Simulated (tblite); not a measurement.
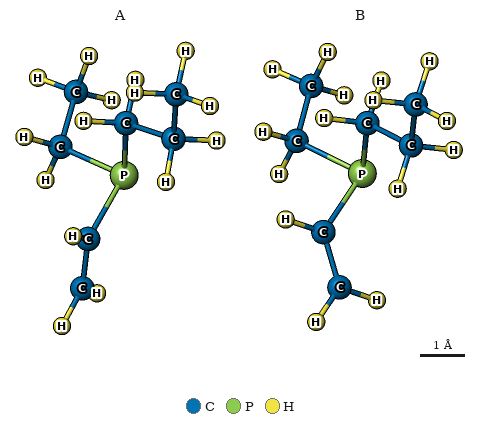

Two geometries of C7H15P, drawn at one scale. One is the start of a relaxation, the other its converged end. The picture is a ball-and-stick view, seen from a free direction.

Theory: GFN2-xTB geometry optimisation, gas phase (tblite 0.8.0). 

**Which of the two is the end point?**

Structure B is the relaxed one. The largest move after the best rigid fit is that of an H atom, 1.29 Å. Largest moves by element: H 1.29 Å, C 0.60 Å, P 0.18 Å. Among the contacts that change: C–P 1.868 → 1.826 Å, C–P 1.844 → 1.865 Å, C–H 1.106 → 1.093 Å, C–H 1.089 → 1.078 Å. Bond angles that change, for instance: P–C–H 120.9° → 116.6°, C–P–C 100.4° → 96.8°, C–C–P 119.0° → 122.6°. Groups turn about C–P by about 45°. After 142 geometry steps the energy has fallen by 0.100 eV. The run took 0.93 s on 1 thread of Arm Neoverse V2, with other jobs on the host.
